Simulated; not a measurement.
## Run report: CH$_{3}$AlF$_{2}$O, geometry relaxation

System: CH$_{3}$AlF$_{2}$O, SMILES C[O][Al]([F])[F].
Method: PBE0/def2-SVP, RKS.

The geometry comes from this level: PBE0-D4/def2-TZVP. Figures and captions count atoms from 1; the log counts them from 0 in places.

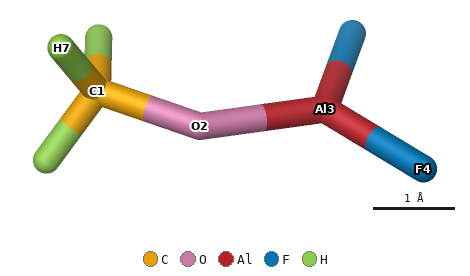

Figure 1. The starting structure (stick view, seen at a tilt; atoms are numbered from 1 in the order of the input). Sticks mark near contacts.

Results in brief

| quantity | value |
| --- | --- |
| outcome | converged |
| total energy | −556.679795 hartree |
| basis functions | 89 |
| largest force | 0.001 eV/Å |
| SCF solution under orbital rotations | stable |
| dipole moment | 2.20 D |
| hardware | 1 thread of AMD EPYC (Zen 5), 176 GiB of memory available, shared host |
| wall time | 14 s |
| peak memory | 0.18 GiB |

The input
```yaml
crystal:
  periodic: [false, false, false]
  atoms:
    - {symbol: C, position_ang: [-0.239000, 0.900700, 0.881500]}
    - {symbol: O, position_ang: [-0.459800, -0.316300, 0.222600]}
    - {symbol: Al, position_ang: [0.227600, -1.156300, -1.035300]}
    - {symbol: F, position_ang: [-0.392600, -2.602700, -1.474500]}
    - {symbol: F, position_ang: [1.520300, -0.581200, -1.861800]}
    - {symbol: H, position_ang: [0.609600, 1.454200, 0.465200]}
    - {symbol: H, position_ang: [-0.042800, 0.715700, 1.941600]}
    - {symbol: H, position_ang: [-1.131100, 1.528900, 0.804800]}
basis:
  gaussian:
    orbitals: def2-SVP
hamiltonian:
  xc: pbe0
relax: {}
```

Launched with:
```bash
dft run input.yaml --threads 1 --pin off --max-ram 3480MiB --events-out events.jsonl --progress --plain --runs-dir runs
```

The program's output
```
The last accepted step is kept in runs//last_step.txt (removed where the run ends without a failure and the disk answers)
Functional definition: PBE0
  name "PBE0"
  parameter a = 0.25
  parameter kappa = 0.804
  parameter beta = 0.06672455060314922
  exchange = (1 - a)*pbe_x(kappa = kappa, mu = beta*pi^2/3) + a*exact_x
  correlation = pbe_c(beta = beta)
906 factors; integrals over basis functions are off by at most 3.1e-4 eV
mean field evaluation 1: about -15140.8702 eV, gradient 6.4e1 eV
mean field evaluation 2: about -15132.2639 eV, gradient 9.6e1 eV
mean field evaluation 4: about -15147.9664 eV, gradient 3.6e0 eV
mean field evaluation 8: about -15148.0119 eV, gradient 1.9e-2 eV
mean field -15148.01189761 eV, -556.6791695458 hartree, gradient 5.1e-5 eV, S^2 0.000000; 0 other end points of the search recorded, 0 dependent functions left out
the calculation of the forces begins
reference -15148.01192816 eV, -556.6791706684 hartree; 24, 24 occupied and 65, 65 virtual orbitals, 906 factors
relax step   1: F+E_penalty+E_count = -15148.01189761 eV  Δ(F+E_penalty+E_count) = +0.000e0 eV  max|allowed force component| = 5.430e-1 eV/Å  Δτ_max = 0.0000 Å  (24 SCF iters, accepted)
these checks for a lower state are left out or cut short: starts, cluster_reference, orbital_swaps, neighbouring_geometries, increment
906 factors; integrals over basis functions are off by at most 3.2e-4 eV
mean field evaluation 16: about -15147.9987 eV, gradient 1.5e-3 eV
mean field -15148.02334717 eV, -556.6795903093 hartree, gradient 1.4e-5 eV, S^2 0.000000; 0 other end points of the search recorded, 0 dependent functions left out
the calculation of the forces begins
reference -15148.02337766 eV, -556.6795914299 hartree; 24, 24 occupied and 65, 65 virtual orbitals, 906 factors
relax step   2: F+E_penalty+E_count = -15148.02334717 eV  Δ(F+E_penalty+E_count) = -1.145e-2 eV  max|allowed force component| = 2.673e-1 eV/Å  Δτ_max = 0.0130 Å  (30 SCF iters, accepted)
these checks for a lower state are left out or cut short: starts, cluster_reference, orbital_swaps, neighbouring_geometries, increment
906 factors; integrals over basis functions are off by at most 3.2e-4 eV
mean field -15148.02725380 eV, -556.6797338756 hartree, gradient 1.4e-5 eV, S^2 0.000000; 0 other end points of the search recorded, 0 dependent functions left out
the calculation of the forces begins
reference -15148.02728422 eV, -556.6797349935 hartree; 24, 24 occupied and 65, 65 virtual orbitals, 906 factors
relax step   3: F+E_penalty+E_count = -15148.02725380 eV  Δ(F+E_penalty+E_count) = -3.907e-3 eV  max|allowed force component| = 4.224e-2 eV/Å  Δτ_max = 0.0177 Å  (30 SCF iters, accepted)
these checks for a lower state are left out or cut short: starts, cluster_reference, orbital_swaps, neighbouring_geometries, increment
906 factors; integrals over basis functions are off by at most 3.2e-4 eV
mean field evaluation 32: about -15148.0274 eV, gradient 6.9e-4 eV
mean field -15148.02743869 eV, -556.6797406702 hartree, gradient 1.5e-5 eV, S^2 0.000000; 0 other end points of the search recorded, 0 dependent functions left out
the calculation of the forces begins
reference -15148.02746911 eV, -556.6797417880 hartree; 24, 24 occupied and 65, 65 virtual orbitals, 906 factors
relax step   4: F+E_penalty+E_count = -15148.02743869 eV  Δ(F+E_penalty+E_count) = -1.849e-4 eV  max|allowed force component| = 4.502e-2 eV/Å  Δτ_max = 0.0066 Å  (22 SCF iters, accepted)
these checks for a lower state are left out or cut short: starts, cluster_reference, orbital_swaps, neighbouring_geometries, increment
906 factors; integrals over basis functions are off by at most 3.2e-4 eV
mean field -15148.02806101 eV, -556.6797635398 hartree, gradient 1.4e-5 eV, S^2 0.000000; 0 other end points of the search recorded, 0 dependent functions left out
the calculation of the forces begins
reference -15148.02809143 eV, -556.6797646579 hartree; 24, 24 occupied and 65, 65 virtual orbitals, 906 factors
relax step   5: F+E_penalty+E_count = -15148.02806101 eV  Δ(F+E_penalty+E_count) = -6.223e-4 eV  max|allowed force component| = 3.731e-2 eV/Å  Δτ_max = 0.0201 Å  (29 SCF iters, accepted)
these checks for a lower state are left out or cut short: starts, cluster_reference, orbital_swaps, neighbouring_geometries, increment
906 factors; integrals over basis functions are off by at most 3.2e-4 eV
mean field -15148.02876829 eV, -556.6797895321 hartree, gradient 1.4e-5 eV, S^2 0.000000; 0 other end points of the search recorded, 0 dependent functions left out
the calculation of the forces begins
reference -15148.02879875 eV, -556.6797906512 hartree; 24, 24 occupied and 65, 65 virtual orbitals, 906 factors
relax step   6: F+E_penalty+E_count = -15148.02876829 eV  Δ(F+E_penalty+E_count) = -7.073e-4 eV  max|allowed force component| = 2.961e-2 eV/Å  Δτ_max = 0.0403 Å  (28 SCF iters, accepted)
these checks for a lower state are left out or cut short: starts, cluster_reference, orbital_swaps, neighbouring_geometries, increment
906 factors; integrals over basis functions are off by at most 3.2e-4 eV
mean field -15148.02886640 eV, -556.6797931375 hartree, gradient 2.0e-5 eV, S^2 0.000000; 0 other end points of the search recorded, 0 dependent functions left out
the calculation of the forces begins
reference -15148.02889687 eV, -556.6797942572 hartree; 24, 24 occupied and 65, 65 virtual orbitals, 906 factors
relax step   7: F+E_penalty+E_count = -15148.02886640 eV  Δ(F+E_penalty+E_count) = -9.811e-5 eV  max|allowed force component| = 1.090e-2 eV/Å  Δτ_max = 0.0089 Å  (24 SCF iters, accepted)
these checks for a lower state are left out or cut short: starts, cluster_reference, orbital_swaps, neighbouring_geometries, increment
906 factors; integrals over basis functions are off by at most 3.2e-4 eV
mean field -15148.02887750 eV, -556.6797935454 hartree, gradient 7.6e-5 eV, S^2 0.000000; 0 other end points of the search recorded, 0 dependent functions left out
the calculation of the forces begins
reference -15148.02890797 eV, -556.6797946651 hartree; 24, 24 occupied and 65, 65 virtual orbitals, 906 factors
relax step   8: F+E_penalty+E_count = -15148.02887750 eV  Δ(F+E_penalty+E_count) = -1.110e-5 eV  max|allowed force component| = 8.918e-4 eV/Å  Δτ_max = 0.0021 Å  (20 SCF iters, accepted)
906 factors; integrals over basis functions are off by at most 3.2e-4 eV
mean field evaluation 64: about -15147.9807 eV, gradient 3.7e0 eV
```

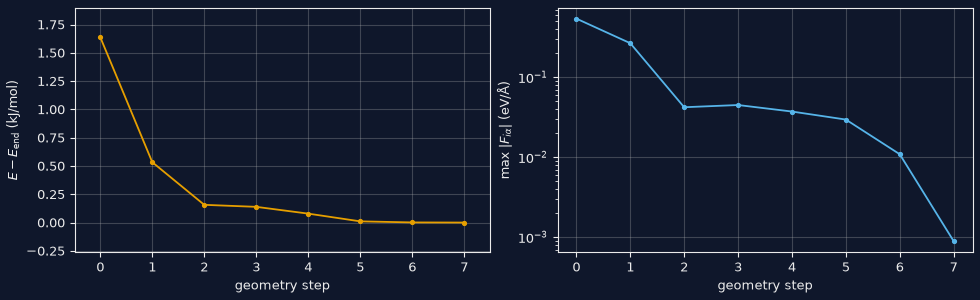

Figure 2. Progress of the relaxation, step by step (the first geometry is step 0 here and step 1 in the log).

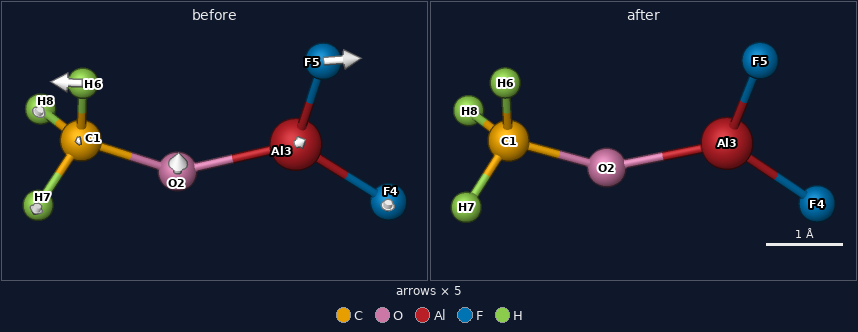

Figure 3. Before (left) and after (right) the relaxation, at one scale (ball-and-stick view, seen at a tilt). The white arrows give the displacements, magnified 5 times. F5 moves most after the best rigid fit: 0.10 Å. Largest moves by element: F 0.10 Å, H 0.09 Å, O 0.07 Å, Al 0.03 Å, C 0.02 Å. Distances before and after: Al3–F4 1.634 → 1.648 Å, Al3–F5 1.639 → 1.652 Å, C1–O2 1.401 → 1.390 Å, C1–H7 1.094 → 1.104 Å. Among the angles that change: C1–O2–Al3 136.9° → 142.3°. Over 7 geometry steps the energy falls by 1.64 kJ/mol. Largest force component: 0.54 eV/Å at the start, 0.00089 eV/Å at the end. (Atoms are counted from 1 in the order of the input.)

```
mean field -15148.02887750 eV, -556.6797935454 hartree, gradient 7.6e-5 eV, S^2 0.000000; 1 other end points of the search recorded, 0 dependent functions left out
the calculation of the forces begins
reference -15148.02890797 eV, -556.6797946651 hartree; 24, 24 occupied and 65, 65 virtual orbitals, 906 factors
Total energy: -15148.02890797 eV, -556.6797946651 hartree
Atom 0 at    -0.246018     0.909985     0.894905 Å, force     0.000834    -0.000169    -0.000892 eV/Å
Atom 1 at    -0.401968    -0.280148     0.193293 Å, force    -0.000410     0.000272     0.000622 eV/Å
Atom 2 at     0.247698    -1.166120    -1.061355 Å, force    -0.000801    -0.000006     0.000716 eV/Å
Atom 3 at    -0.423447    -2.618522    -1.457235 Å, force     0.000103     0.000337     0.000133 eV/Å
Atom 4 at     1.549183    -0.648504    -1.936559 Å, force     0.000730    -0.000019    -0.000710 eV/Å
Atom 5 at     0.596986     1.519898     0.523339 Å, force    -0.000154     0.000381     0.000416 eV/Å
Atom 6 at    -0.068292     0.705101     1.964590 Å, force    -0.000120    -0.000400    -0.000071 eV/Å
Atom 7 at    -1.161943     1.521309     0.823122 Å, force    -0.000183    -0.000396    -0.000214 eV/Å
Dipole moment:    -0.014331     0.366501     0.275709 e Å
```

Trajectory as extended XYZ (Å, eV, eV/Å), 8 frames, from step=1 to step=8
```
8
Properties=species:S:1:pos:R:3:forces:R:3 step=1 energy=-15148.01190
C    -0.2390    0.9007    0.8815   -0.1210  -0.5430  -0.2666
O    -0.4598   -0.3163    0.2226   -0.0651   0.3735   0.3280
Al    0.2276   -1.1563   -1.0353   -0.0392   0.0428   0.0684
F    -0.3926   -2.6027   -1.4745   -0.1874  -0.4378  -0.1335
F     1.5203   -0.5812   -1.8618    0.3614   0.1618  -0.2304
H     0.6096    1.4542    0.4652    0.2279   0.1824  -0.0886
H    -0.0428    0.7157    1.9416    0.0511   0.0065   0.3064
H    -1.1311    1.5289    0.8048   -0.2277   0.2139   0.0164
8
Properties=species:S:1:pos:R:3:forces:R:3 step=2 energy=-15148.02335
C    -0.2408    0.9000    0.8828   -0.0676  -0.2673  -0.1249
O    -0.4569   -0.3137    0.2219   -0.0082   0.2443   0.1830
Al    0.2296   -1.1601   -1.0396   -0.0315   0.0287   0.0490
F    -0.3963   -2.6116   -1.4777   -0.1016  -0.2329  -0.0686
F     1.5269   -0.5863   -1.8718    0.1926   0.0839  -0.1239
H     0.6116    1.4626    0.4692    0.0637   0.0628  -0.0163
H    -0.0448    0.7181    1.9502    0.0159   0.0108   0.0919
H    -1.1371    1.5340    0.8091   -0.0632   0.0697   0.0098
8
Properties=species:S:1:pos:R:3:forces:R:3 step=3 energy=-15148.02725
C    -0.2425    0.8996    0.8843   -0.0232  -0.0104   0.0127
O    -0.4510   -0.3075    0.2202    0.0422   0.0120  -0.0341
Al    0.2318   -1.1624   -1.0451   -0.0090  -0.0084   0.0134
F    -0.4022   -2.6209   -1.4779    0.0006   0.0110   0.0035
F     1.5359   -0.5940   -1.8849   -0.0104  -0.0062   0.0019
H     0.6100    1.4732    0.4779   -0.0019   0.0004   0.0024
H    -0.0482    0.7192    1.9554    0.0010   0.0004   0.0001
H    -1.1415    1.5358    0.8141    0.0006   0.0012   0.0000
8
Properties=species:S:1:pos:R:3:forces:R:3 step=4 energy=-15148.02744
C    -0.2429    0.9002    0.8851   -0.0160   0.0042   0.0233
O    -0.4462   -0.3063    0.2191    0.0450   0.0041  -0.0304
Al    0.2359   -1.1651   -1.0437   -0.0288   0.0083  -0.0072
F    -0.4058   -2.6199   -1.4780    0.0101   0.0101   0.0113
F     1.5358   -0.5972   -1.8906   -0.0069  -0.0132   0.0109
H     0.6093    1.4771    0.4820   -0.0077  -0.0059   0.0021
H    -0.0507    0.7194    1.9568   -0.0021   0.0003  -0.0088
H    -1.1433    1.5347    0.8134    0.0064  -0.0079  -0.0012
8
Properties=species:S:1:pos:R:3:forces:R:3 step=5 energy=-15148.02806
C    -0.2440    0.9025    0.8878   -0.0048   0.0373   0.0313
O    -0.4338   -0.2994    0.2116    0.0373  -0.0029  -0.0284
Al    0.2396   -1.1660   -1.0494   -0.0237   0.0109   0.0001
F    -0.4115   -2.6204   -1.4723    0.0141   0.0180   0.0096
F     1.5403   -0.6114   -1.9041   -0.0141  -0.0157   0.0125
H     0.6060    1.4901    0.4941   -0.0197  -0.0207   0.0039
H    -0.0555    0.7160    1.9599   -0.0077  -0.0038  -0.0282
H    -1.1489    1.5316    0.8164    0.0186  -0.0231  -0.0009
8
Properties=species:S:1:pos:R:3:forces:R:3 step=6 energy=-15148.02877
C    -0.2457    0.9086    0.8934    0.0093   0.0243   0.0167
O    -0.4080   -0.2838    0.1968    0.0116  -0.0148  -0.0226
Al    0.2470   -1.1664   -1.0593   -0.0114   0.0096   0.0069
F    -0.4224   -2.6190   -1.4593    0.0124   0.0142   0.0019
F     1.5484   -0.6406   -1.9308   -0.0144  -0.0113   0.0093
H     0.5996    1.5143    0.5169   -0.0296  -0.0157   0.0158
H    -0.0663    0.7066    1.9642   -0.0008   0.0073  -0.0257
H    -1.1604    1.5234    0.8223    0.0230  -0.0136  -0.0023
8
Properties=species:S:1:pos:R:3:forces:R:3 step=7 energy=-15148.02887
C    -0.2459    0.9099    0.8947   -0.0038   0.0035   0.0059
O    -0.4030   -0.2806    0.1940   -0.0014   0.0020   0.0029
Al    0.2468   -1.1663   -1.0606    0.0102  -0.0013  -0.0109
F    -0.4221   -2.6189   -1.4588   -0.0045  -0.0010   0.0036
F     1.5484   -0.6481   -1.9355   -0.0019   0.0010   0.0026
H     0.5972    1.5195    0.5228    0.0020  -0.0018  -0.0032
H    -0.0678    0.7056    1.9645   -0.0008  -0.0008  -0.0009
H    -1.1614    1.5218    0.8230    0.0002  -0.0015   0.0000
8
Properties=species:S:1:pos:R:3:forces:R:3 step=8 energy=-15148.02888
C    -0.2460    0.9100    0.8949    0.0008  -0.0002  -0.0009
O    -0.4020   -0.2801    0.1933   -0.0004   0.0003   0.0006
Al    0.2477   -1.1661   -1.0614   -0.0008   0.0000   0.0007
F    -0.4234   -2.6185   -1.4572    0.0001   0.0003   0.0001
F     1.5492   -0.6485   -1.9366    0.0007   0.0000  -0.0007
H     0.5970    1.5199    0.5233   -0.0002   0.0004   0.0004
H    -0.0683    0.7051    1.9646   -0.0001  -0.0004  -0.0001
H    -1.1619    1.5213    0.8231   -0.0002  -0.0004  -0.0002
```

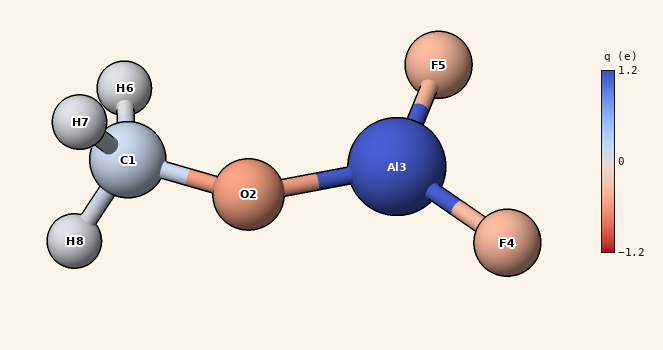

Figure 4. Mulliken charges, as the colour of each atom (ball-and-stick view, seen at a tilt; atoms are numbered from 1 in the order of the input). By element: C +0.14, O −0.56, Al +1.11, F −0.41 to −0.40 and H +0.03 to +0.04 e.
